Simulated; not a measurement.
## Molecular dynamics, with input and output: SiNH3BrF3 (part 1 of 3)

System: SiNH3BrF3.
Method: RHF/def2-SVP.

It belongs to a series of runs on one base structure; here: dynamics from the highest image of the converged band.

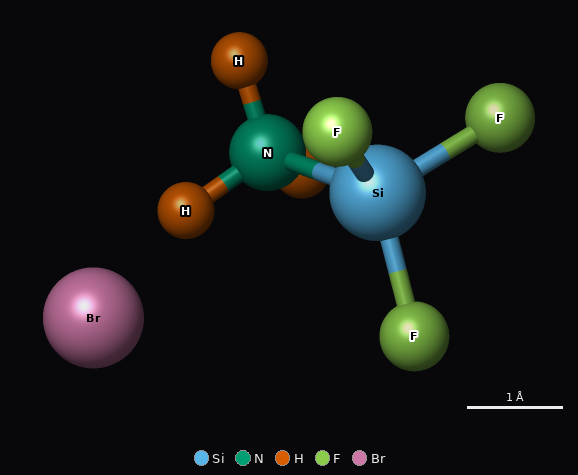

The input geometry (ball-and-stick view, seen at a tilt).

**Input file**
```yaml
crystal:
  periodic: [false, false, false]
  atoms:
    - { symbol: Si, position_ang: [-0.008461, 0.046029, 0.131825] }
    - { symbol: "N", position_ang: [0.146044, -0.244653, 1.905247] }
    - { symbol: H, position_ang: [-0.740995, -0.240598, 2.393753] }
    - { symbol: H, position_ang: [0.76413, 0.422021, 2.352369] }
    - { symbol: F, position_ang: [1.368466, 0.411216, -0.503573] }
    - { symbol: F, position_ang: [-0.862285, 1.381821, 0.124836] }
    - { symbol: F, position_ang: [-0.9033, -1.034525, -0.548904] }
    - { symbol: Br, position_ang: [1.659294, -2.639466, 0.998909] }
    - { symbol: H, position_ang: [0.624507, -1.208544, 1.955437] }
basis:
  gaussian: { orbitals: def2-SVP }
hamiltonian:
  xc: hf
md:
  timestep: 0.5
  n_steps: 200
  ensemble: nve
  temperature: 300.0
  initial_velocities: maxwell_boltzmann
  seed: 2181
```

Machine: 2 threads of Arm Neoverse V1, 24 GiB of memory available, shared host.

Command:
```bash
dft run input.yaml --threads 2 --pin off --max-ram 3072MiB --backend cpu --events-out ev --progress --plain --runs-dir out
```

**What the program printed**
```
Engine: dft, aarch64-unknown-linux-gnu
Functional definition: HF
  exchange = exact_x
  correlation = 0
1224 factors; integrals over basis functions are off by at most 3.8e-4 eV
mean field evaluation 1: about -87491.2050 eV, gradient 4.3e1 eV
mean field evaluation 2: about -87491.2340 eV, gradient 4.3e1 eV
mean field evaluation 4: about -87494.8162 eV, gradient 3.0e0 eV
mean field evaluation 8: about -87494.8427 eV, gradient 2.3e-1 eV
mean field -87494.84285205 eV, -3215.3761686784 hartree, gradient 1.2e-5 eV, S^2 0.000000; 0 other end points of the search recorded, 0 dependent functions left out
the calculation of the forces begins
reference -87494.84285205 eV, -3215.3761686784 hartree; 43, 43 occupied and 78, 78 virtual orbitals, 1224 factors
md step     0: t =     0.00 fs  T =   300.0 K  F+E_penalty+E_count = -87494.84285205 eV  E_kin = 0.271446 eV  conserved = -87494.57140605 eV  (34 SCF iters)
these checks for a lower state are left out or cut short: starts, cluster_reference, orbital_swaps, neighbouring_geometries, increment
1224 factors; integrals over basis functions are off by at most 3.8e-4 eV
mean field evaluation 16: about -87494.8344 eV, gradient 1.9e-4 eV
mean field -87494.83439993 eV, -3215.3758580687 hartree, gradient 2.4e-5 eV, S^2 0.000000; 0 other end points of the search recorded, 0 dependent functions left out
the calculation of the forces begins
reference -87494.83439993 eV, -3215.3758580687 hartree; 43, 43 occupied and 78, 78 virtual orbitals, 1224 factors
md step     1: t =     0.50 fs  T =   290.9 K  F+E_penalty+E_count = -87494.83439993 eV  E_kin = 0.263194 eV  conserved = -87494.57120611 eV  (34 SCF iters)
[... from here on the SCF iterations and repeated set-up lines of each step are left out, up to the last step ...]
md step     2: t =     1.00 fs  T =   267.5 K  F+E_penalty+E_count = -87494.81277476 eV  E_kin = 0.242073 eV  conserved = -87494.57070151 eV  (34 SCF iters)
md step     3: t =     1.50 fs  T =   238.3 K  F+E_penalty+E_count = -87494.78573448 eV  E_kin = 0.215604 eV  conserved = -87494.57013062 eV  (34 SCF iters)
md step     4: t =     2.00 fs  T =   212.5 K  F+E_penalty+E_count = -87494.76204500 eV  E_kin = 0.192271 eV  conserved = -87494.56977412 eV  (26 SCF iters)
md step     5: t =     2.50 fs  T =   196.1 K  F+E_penalty+E_count = -87494.74722595 eV  E_kin = 0.177446 eV  conserved = -87494.56977968 eV  (26 SCF iters)
md step     6: t =     3.00 fs  T =   189.2 K  F+E_penalty+E_count = -87494.74129775 eV  E_kin = 0.171226 eV  conserved = -87494.57007140 eV  (26 SCF iters)
md step     7: t =     3.50 fs  T =   187.2 K  F+E_penalty+E_count = -87494.73984676 eV  E_kin = 0.169416 eV  conserved = -87494.57043110 eV  (26 SCF iters)
md step     8: t =     4.00 fs  T =   184.2 K  F+E_penalty+E_count = -87494.73729080 eV  E_kin = 0.166636 eV  conserved = -87494.57065520 eV  (34 SCF iters)
md step     9: t =     4.50 fs  T =   176.2 K  F+E_penalty+E_count = -87494.73004843 eV  E_kin = 0.159399 eV  conserved = -87494.57064903 eV  (34 SCF iters)
md step    10: t =     5.00 fs  T =   163.2 K  F+E_penalty+E_count = -87494.71812420 eV  E_kin = 0.147699 eV  conserved = -87494.57042511 eV  (25 SCF iters)
md step    11: t =     5.50 fs  T =   149.1 K  F+E_penalty+E_count = -87494.70497960 eV  E_kin = 0.134907 eV  conserved = -87494.57007240 eV  (26 SCF iters)
md step    12: t =     6.00 fs  T =   139.7 K  F+E_penalty+E_count = -87494.69612096 eV  E_kin = 0.126389 eV  conserved = -87494.56973235 eV  (26 SCF iters)
md step    13: t =     6.50 fs  T =   140.6 K  F+E_penalty+E_count = -87494.69682802 eV  E_kin = 0.127261 eV  conserved = -87494.56956664 eV  (25 SCF iters)
md step    14: t =     7.00 fs  T =   154.6 K  F+E_penalty+E_count = -87494.70961794 eV  E_kin = 0.139927 eV  conserved = -87494.56969124 eV  (24 SCF iters)
md step    15: t =     7.50 fs  T =   179.5 K  F+E_penalty+E_count = -87494.73249442 eV  E_kin = 0.162393 eV  conserved = -87494.57010173 eV  (26 SCF iters)
md step    16: t =     8.00 fs  T =   208.2 K  F+E_penalty+E_count = -87494.75907501 eV  E_kin = 0.188421 eV  conserved = -87494.57065421 eV  (26 SCF iters)
md step    17: t =     8.50 fs  T =   231.8 K  F+E_penalty+E_count = -87494.78084665 eV  E_kin = 0.209721 eV  conserved = -87494.57112591 eV  (34 SCF iters)
md step    18: t =     9.00 fs  T =   242.4 K  F+E_penalty+E_count = -87494.79062265 eV  E_kin = 0.219308 eV  conserved = -87494.57131463 eV  (34 SCF iters)
md step    19: t =     9.50 fs  T =   237.1 K  F+E_penalty+E_count = -87494.78565256 eV  E_kin = 0.214521 eV  conserved = -87494.57113125 eV  (34 SCF iters)
md step    20: t =    10.00 fs  T =   219.1 K  F+E_penalty+E_count = -87494.76893836 eV  E_kin = 0.198281 eV  conserved = -87494.57065724 eV  (34 SCF iters)
md step    21: t =    10.50 fs  T =   196.5 K  F+E_penalty+E_count = -87494.74789487 eV  E_kin = 0.177761 eV  conserved = -87494.57013349 eV  (26 SCF iters)
md step    22: t =    11.00 fs  T =   177.7 K  F+E_penalty+E_count = -87494.73062188 eV  E_kin = 0.160781 eV  conserved = -87494.56984077 eV  (25 SCF iters)
md step    23: t =    11.50 fs  T =   167.7 K  F+E_penalty+E_count = -87494.72165226 eV  E_kin = 0.151733 eV  conserved = -87494.56991907 eV  (36 SCF iters)
md step    24: t =    12.00 fs  T =   165.3 K  F+E_penalty+E_count = -87494.71983903 eV  E_kin = 0.149563 eV  conserved = -87494.57027608 eV  (26 SCF iters)
md step    25: t =    12.50 fs  T =   164.7 K  F+E_penalty+E_count = -87494.71970582 eV  E_kin = 0.149032 eV  conserved = -87494.57067350 eV  (34 SCF iters)
md step    26: t =    13.00 fs  T =   159.3 K  F+E_penalty+E_count = -87494.71504575 eV  E_kin = 0.144153 eV  conserved = -87494.57089292 eV  (34 SCF iters)
md step    27: t =    13.50 fs  T =   145.3 K  F+E_penalty+E_count = -87494.70234250 eV  E_kin = 0.131509 eV  conserved = -87494.57083364 eV  (34 SCF iters)
md step    28: t =    14.00 fs  T =   123.7 K  F+E_penalty+E_count = -87494.68244993 eV  E_kin = 0.111935 eV  conserved = -87494.57051523 eV  (34 SCF iters)
md step    29: t =    14.50 fs  T =    99.8 K  F+E_penalty+E_count = -87494.66033980 eV  E_kin = 0.090289 eV  conserved = -87494.57005064 eV  (26 SCF iters)
md step    30: t =    15.00 fs  T =    81.4 K  F+E_penalty+E_count = -87494.64329554 eV  E_kin = 0.073675 eV  conserved = -87494.56962061 eV  (26 SCF iters)
md step    31: t =    15.50 fs  T =    75.8 K  F+E_penalty+E_count = -87494.63802199 eV  E_kin = 0.068598 eV  conserved = -87494.56942421 eV  (26 SCF iters)
md step    32: t =    16.00 fs  T =    86.2 K  F+E_penalty+E_count = -87494.64753805 eV  E_kin = 0.077953 eV  conserved = -87494.56958480 eV  (26 SCF iters)
md step    33: t =    16.50 fs  T =   109.7 K  F+E_penalty+E_count = -87494.66931258 eV  E_kin = 0.099250 eV  conserved = -87494.57006247 eV  (25 SCF iters)
md step    34: t =    17.00 fs  T =   138.4 K  F+E_penalty+E_count = -87494.69592310 eV  E_kin = 0.125268 eV  conserved = -87494.57065474 eV  (26 SCF iters)
md step    35: t =    17.50 fs  T =   162.6 K  F+E_penalty+E_count = -87494.71819356 eV  E_kin = 0.147097 eV  conserved = -87494.57109667 eV  (34 SCF iters)
md step    36: t =    18.00 fs  T =   174.7 K  F+E_penalty+E_count = -87494.72928824 eV  E_kin = 0.158095 eV  conserved = -87494.57119275 eV  (33 SCF iters)
md step    37: t =    18.50 fs  T =   173.3 K  F+E_penalty+E_count = -87494.72772542 eV  E_kin = 0.156812 eV  conserved = -87494.57091369 eV  (34 SCF iters)
md step    38: t =    19.00 fs  T =   162.9 K  F+E_penalty+E_count = -87494.71779245 eV  E_kin = 0.147367 eV  conserved = -87494.57042496 eV  (34 SCF iters)
md step    39: t =    19.50 fs  T =   151.4 K  F+E_penalty+E_count = -87494.70696960 eV  E_kin = 0.136956 eV  conserved = -87494.57001342 eV  (25 SCF iters)
md step    40: t =    20.00 fs  T =   145.5 K  F+E_penalty+E_count = -87494.70156121 eV  E_kin = 0.131646 eV  conserved = -87494.56991527 eV  (26 SCF iters)
md step    41: t =    20.50 fs  T =   147.0 K  F+E_penalty+E_count = -87494.70312516 eV  E_kin = 0.132967 eV  conserved = -87494.57015865 eV  (26 SCF iters)
md step    42: t =    21.00 fs  T =   151.9 K  F+E_penalty+E_count = -87494.70799709 eV  E_kin = 0.137433 eV  conserved = -87494.57056439 eV  (26 SCF iters)
md step    43: t =    21.50 fs  T =   153.7 K  F+E_penalty+E_count = -87494.70992298 eV  E_kin = 0.139028 eV  conserved = -87494.57089544 eV  (34 SCF iters)
md step    44: t =    22.00 fs  T =   146.6 K  F+E_penalty+E_count = -87494.70367039 eV  E_kin = 0.132671 eV  conserved = -87494.57099939 eV  (34 SCF iters)
md step    45: t =    22.50 fs  T =   128.9 K  F+E_penalty+E_count = -87494.68748204 eV  E_kin = 0.116638 eV  conserved = -87494.57084433 eV  (34 SCF iters)
md step    46: t =    23.00 fs  T =   103.0 K  F+E_penalty+E_count = -87494.66370170 eV  E_kin = 0.093218 eV  conserved = -87494.57048404 eV  (25 SCF iters)
md step    47: t =    23.50 fs  T =    75.1 K  F+E_penalty+E_count = -87494.63797508 eV  E_kin = 0.067948 eV  conserved = -87494.57002695 eV  (26 SCF iters)
md step    48: t =    24.00 fs  T =    52.9 K  F+E_penalty+E_count = -87494.61749419 eV  E_kin = 0.047871 eV  conserved = -87494.56962362 eV  (36 SCF iters)
md step    49: t =    24.50 fs  T =    43.2 K  F+E_penalty+E_count = -87494.60856873 eV  E_kin = 0.039133 eV  conserved = -87494.56943614 eV  (26 SCF iters)
md step    50: t =    25.00 fs  T =    49.2 K  F+E_penalty+E_count = -87494.61409307 eV  E_kin = 0.044527 eV  conserved = -87494.56956603 eV  (26 SCF iters)
md step    51: t =    25.50 fs  T =    68.6 K  F+E_penalty+E_count = -87494.63202134 eV  E_kin = 0.062039 eV  conserved = -87494.56998206 eV  (27 SCF iters)
md step    52: t =    26.00 fs  T =    94.4 K  F+E_penalty+E_count = -87494.65590714 eV  E_kin = 0.085393 eV  conserved = -87494.57051368 eV  (26 SCF iters)
md step    53: t =    26.50 fs  T =   117.9 K  F+E_penalty+E_count = -87494.67757044 eV  E_kin = 0.106644 eV  conserved = -87494.57092630 eV  (34 SCF iters)
md step    54: t =    27.00 fs  T =   132.3 K  F+E_penalty+E_count = -87494.69072862 eV  E_kin = 0.119695 eV  conserved = -87494.57103354 eV  (34 SCF iters)
md step    55: t =    27.50 fs  T =   136.0 K  F+E_penalty+E_count = -87494.69384557 eV  E_kin = 0.123051 eV  conserved = -87494.57079477 eV  (34 SCF iters)
md step    56: t =    28.00 fs  T =   133.0 K  F+E_penalty+E_count = -87494.69068692 eV  E_kin = 0.120330 eV  conserved = -87494.57035721 eV  (26 SCF iters)
md step    57: t =    28.50 fs  T =   130.4 K  F+E_penalty+E_count = -87494.68799995 eV  E_kin = 0.118006 eV  conserved = -87494.56999435 eV  (26 SCF iters)
md step    58: t =    29.00 fs  T =   134.2 K  F+E_penalty+E_count = -87494.69134067 eV  E_kin = 0.121403 eV  conserved = -87494.56993758 eV  (26 SCF iters)
md step    59: t =    29.50 fs  T =   145.2 K  F+E_penalty+E_count = -87494.70159100 eV  E_kin = 0.131377 eV  conserved = -87494.57021423 eV  (26 SCF iters)
md step    60: t =    30.00 fs  T =   159.0 K  F+E_penalty+E_count = -87494.71451438 eV  E_kin = 0.143869 eV  conserved = -87494.57064508 eV  (26 SCF iters)
md step    61: t =    30.50 fs  T =   168.4 K  F+E_penalty+E_count = -87494.72340783 eV  E_kin = 0.152415 eV  conserved = -87494.57099290 eV  (34 SCF iters)
md step    62: t =    31.00 fs  T =   167.6 K  F+E_penalty+E_count = -87494.72272667 eV  E_kin = 0.151621 eV  conserved = -87494.57110559 eV  (34 SCF iters)
md step    63: t =    31.50 fs  T =   154.3 K  F+E_penalty+E_count = -87494.71053797 eV  E_kin = 0.139586 eV  conserved = -87494.57095162 eV  (33 SCF iters)
md step    64: t =    32.00 fs  T =   131.0 K  F+E_penalty+E_count = -87494.68913568 eV  E_kin = 0.118550 eV  conserved = -87494.57058584 eV  (34 SCF iters)
md step    65: t =    32.50 fs  T =   104.0 K  F+E_penalty+E_count = -87494.66421634 eV  E_kin = 0.094097 eV  conserved = -87494.57011952 eV  (26 SCF iters)
md step    66: t =    33.00 fs  T =    81.1 K  F+E_penalty+E_count = -87494.64307393 eV  E_kin = 0.073365 eV  conserved = -87494.56970902 eV  (26 SCF iters)
md step    67: t =    33.50 fs  T =    69.2 K  F+E_penalty+E_count = -87494.63209547 eV  E_kin = 0.062575 eV  conserved = -87494.56952042 eV  (25 SCF iters)
md step    68: t =    34.00 fs  T =    71.3 K  F+E_penalty+E_count = -87494.63417573 eV  E_kin = 0.064522 eV  conserved = -87494.56965339 eV  (25 SCF iters)
md step    69: t =    34.50 fs  T =    85.3 K  F+E_penalty+E_count = -87494.64723576 eV  E_kin = 0.077172 eV  conserved = -87494.57006374 eV  (26 SCF iters)
md step    70: t =    35.00 fs  T =   104.3 K  F+E_penalty+E_count = -87494.66496651 eV  E_kin = 0.094408 eV  conserved = -87494.57055874 eV  (26 SCF iters)
md step    71: t =    35.50 fs  T =   120.4 K  F+E_penalty+E_count = -87494.67982998 eV  E_kin = 0.108947 eV  conserved = -87494.57088296 eV  (25 SCF iters)
md step    72: t =    36.00 fs  T =   128.3 K  F+E_penalty+E_count = -87494.68697648 eV  E_kin = 0.116123 eV  conserved = -87494.57085314 eV  (34 SCF iters)
md step    73: t =    36.50 fs  T =   128.8 K  F+E_penalty+E_count = -87494.68699452 eV  E_kin = 0.116517 eV  conserved = -87494.57047761 eV  (26 SCF iters)
md step    74: t =    37.00 fs  T =   127.9 K  F+E_penalty+E_count = -87494.68568601 eV  E_kin = 0.115697 eV  conserved = -87494.56998917 eV  (36 SCF iters)
md step    75: t =    37.50 fs  T =   133.5 K  F+E_penalty+E_count = -87494.69047610 eV  E_kin = 0.120754 eV  conserved = -87494.56972217 eV  (26 SCF iters)
md step    76: t =    38.00 fs  T =   149.8 K  F+E_penalty+E_count = -87494.70539663 eV  E_kin = 0.135522 eV  conserved = -87494.56987426 eV  (25 SCF iters)
md step    77: t =    38.50 fs  T =   174.4 K  F+E_penalty+E_count = -87494.72814086 eV  E_kin = 0.157784 eV  conserved = -87494.57035667 eV  (26 SCF iters)
md step    78: t =    39.00 fs  T =   199.4 K  F+E_penalty+E_count = -87494.75133580 eV  E_kin = 0.180450 eV  conserved = -87494.57088594 eV  (34 SCF iters)
md step    79: t =    39.50 fs  T =   216.1 K  F+E_penalty+E_count = -87494.76675074 eV  E_kin = 0.195546 eV  conserved = -87494.57120502 eV  (34 SCF iters)
md step    80: t =    40.00 fs  T =   218.9 K  F+E_penalty+E_count = -87494.76925983 eV  E_kin = 0.198046 eV  conserved = -87494.57121431 eV  (34 SCF iters)
md step    81: t =    40.50 fs  T =   207.3 K  F+E_penalty+E_count = -87494.75853212 eV  E_kin = 0.187578 eV  conserved = -87494.57095439 eV  (34 SCF iters)
md step    82: t =    41.00 fs  T =   185.7 K  F+E_penalty+E_count = -87494.73853565 eV  E_kin = 0.168001 eV  conserved = -87494.57053435 eV  (34 SCF iters)
md step    83: t =    41.50 fs  T =   161.1 K  F+E_penalty+E_count = -87494.71584542 eV  E_kin = 0.145757 eV  conserved = -87494.57008870 eV  (26 SCF iters)
md step    84: t =    42.00 fs  T =   141.1 K  F+E_penalty+E_count = -87494.69746763 eV  E_kin = 0.127708 eV  conserved = -87494.56975970 eV  (26 SCF iters)
md step    85: t =    42.50 fs  T =   131.4 K  F+E_penalty+E_count = -87494.68855369 eV  E_kin = 0.118887 eV  conserved = -87494.56966699 eV  (25 SCF iters)
md step    86: t =    43.00 fs  T =   133.4 K  F+E_penalty+E_count = -87494.69053096 eV  E_kin = 0.120676 eV  conserved = -87494.56985518 eV  (25 SCF iters)
md step    87: t =    43.50 fs  T =   143.9 K  F+E_penalty+E_count = -87494.70045928 eV  E_kin = 0.130207 eV  conserved = -87494.57025192 eV  (26 SCF iters)
md step    88: t =    44.00 fs  T =   156.4 K  F+E_penalty+E_count = -87494.71221505 eV  E_kin = 0.141537 eV  conserved = -87494.57067851 eV  (26 SCF iters)
md step    89: t =    44.50 fs  T =   164.0 K  F+E_penalty+E_count = -87494.71930414 eV  E_kin = 0.148385 eV  conserved = -87494.57091877 eV  (33 SCF iters)
```

Time and hardware: the run behind this (9 atoms in its input) needed 7.4 min of wall time on 2 threads of Arm Neoverse V1. The machine was shared, and the program was a development build.
